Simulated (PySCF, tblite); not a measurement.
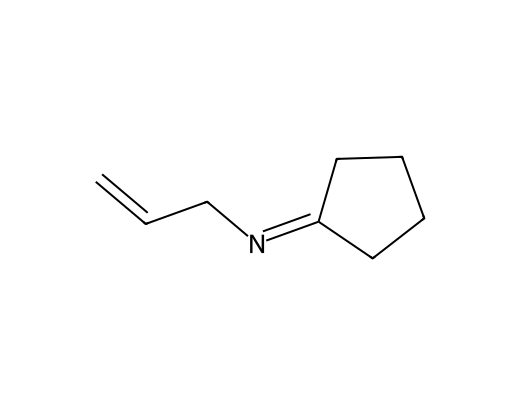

Skeletal drawing of a molecule.

Write the SMILES.

C=CCN=C1CCCC1

Give the formula, hydrogens included.

C8H13N.

An optimisation with GFN2-xTB gave a structure of which point group?

C1. Other conformers may differ.

More results for the same structure follow; atom numbers are the same in all pictures, views and colours differ. Computed geometry: GFN2-xTB optimisation. A GFN2-xTB frequency run at this geometry shows a minimum.

### Shape

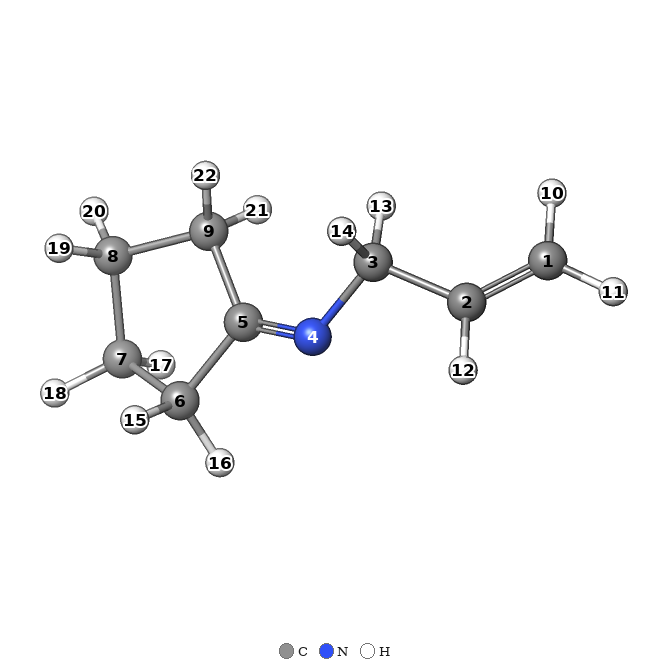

The atoms are numbered. A GFN2-xTB frequency run at this geometry shows a minimum.

How are the neighbours of atom 2 arranged?

C2 has 3 neighbours (C1 at 1.32, C3 at 1.50, H12 at 1.08 Å); the arrangement is trigonal planar.

Describe the coordination of atom 7.

C7 has 4 neighbours (C6 at 1.53, C8 at 1.53, H17 at 1.09, H18 at 1.09 Å); the arrangement is tetrahedral.

Describe the coordination of atom 3.

C3 has 4 neighbours (C2 at 1.50, N4 at 1.44, H13 at 1.10, H14 at 1.10 Å); the arrangement is tetrahedral.

What is the geometry at C9?

C9 has 4 neighbours (C5 at 1.51, C8 at 1.53, H21 at 1.09, H22 at 1.09 Å); the arrangement is tetrahedral.

What is the dihedral angle C1–C2–C3–N4?

143° in size, that is anticlinal.

### Electronic properties

A GFN2-xTB frequency run at this geometry shows a minimum. Method: PBE0/pcSseg-1, gas phase (PySCF 2.14.0).

Computed properties:

- dipole moment: 2.16 D
- HOMO energy (Kohn–Sham orbital): −6.76 eV
- LUMO energy (Kohn–Sham orbital): 0.02 eV
- HOMO–LUMO gap: 6.77 eV

### Ring current

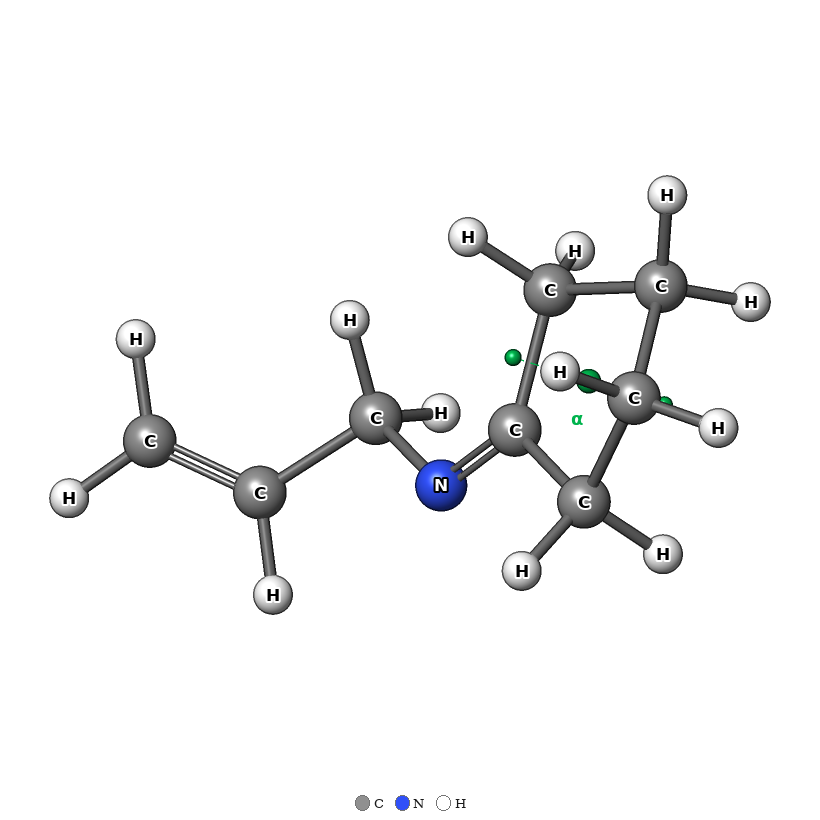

The small points mark where nucleus-independent chemical shifts (NICS) were computed: at the centre of each lettered ring and 1 Å above and below it. A GFN2-xTB frequency run at this geometry shows a minimum. Method: GIAO PBE0/pcSseg-1 NMR shielding, non-relativistic, gas phase (PySCF 2.14.0).

Give NICS(0), NICS(1) and the out-of-plane component NICS(1)zz for each ring (means of the two sides).

```
ring  members  NICS(0)  NICS(1)  NICS(1)zz
   α       C5     −1.5     −3.1       −2.9
```

Values in ppm.

What do the values say about the ring currents?

Ring α: weak, as in a non-aromatic ring. NICS is one index among several.

### Quadrupole coupling

A GFN2-xTB frequency run at this geometry shows a minimum. Electric field gradients from the ground-state density, PBE0/pcSseg-1 (PySCF 2.14.0), non-relativistic apart from any core potentials.

Give the largest field-gradient component, the quadrupole coupling constant and the asymmetry for 14N at N4 (Q = 20.44 mb), 2H at H10 (Q = 2.86 mb), 2H at H11 (Q = 2.86 mb), 2H at H12 (Q = 2.86 mb), 2H at H13 (Q = 2.86 mb).

```
atom  V_zz (a.u.)  e²qQ/h (MHz)     η
  N4       −1.028         −4.94  0.14
 H10        0.336         0.226  0.06
 H11        0.340         0.228  0.05
 H12        0.326         0.219  0.05
 H13        0.287         0.193  0.06
```

### Charges

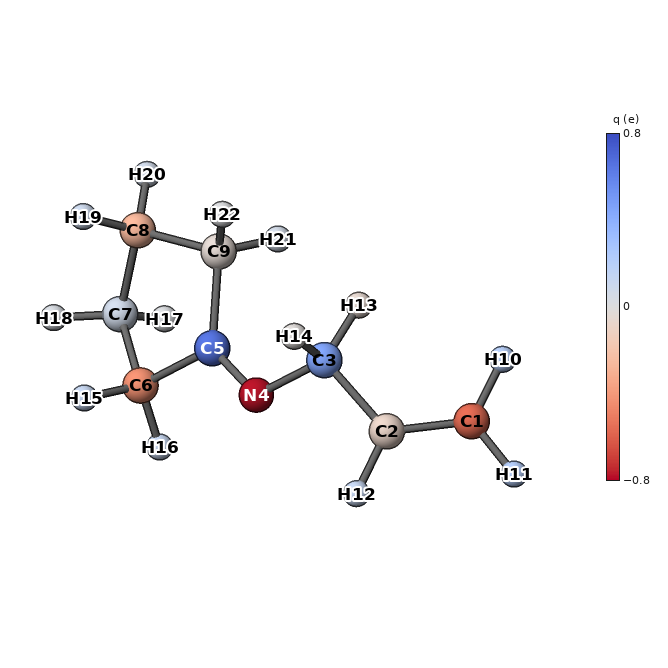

Atoms are coloured by their ESP-fitted charges. A GFN2-xTB frequency run at this geometry shows a minimum. Method: PBE0/pcSseg-1, gas phase (PySCF 2.14.0).

Which atom carries the highest charge (most positive or least negative)?

C5 (0.65 e).

And the lowest?

N4 (−0.77 e).

Give the ESP-fitted charges atom by atom.

```
atom  value (e)
  C1      −0.56
  C2      −0.08
  C3       0.44
  N4      −0.77
  C5       0.65
  C6      −0.43
  C7       0.07
  C8      −0.27
  C9      −0.04
 H10       0.20
 H11       0.21
 H12       0.13
 H13      −0.06
 H14      −0.01
 H15       0.12
 H16       0.12
 H17       0.02
 H18       0.03
 H19       0.09
 H20       0.07
 H21       0.06
 H22       0.01
```

Wall-clock with 22 atoms in the input: PBE0/pcSseg-1 NMR shielding in PySCF, 42 s, on one thread of Arm Neoverse V1. The hosts were shared with other jobs.
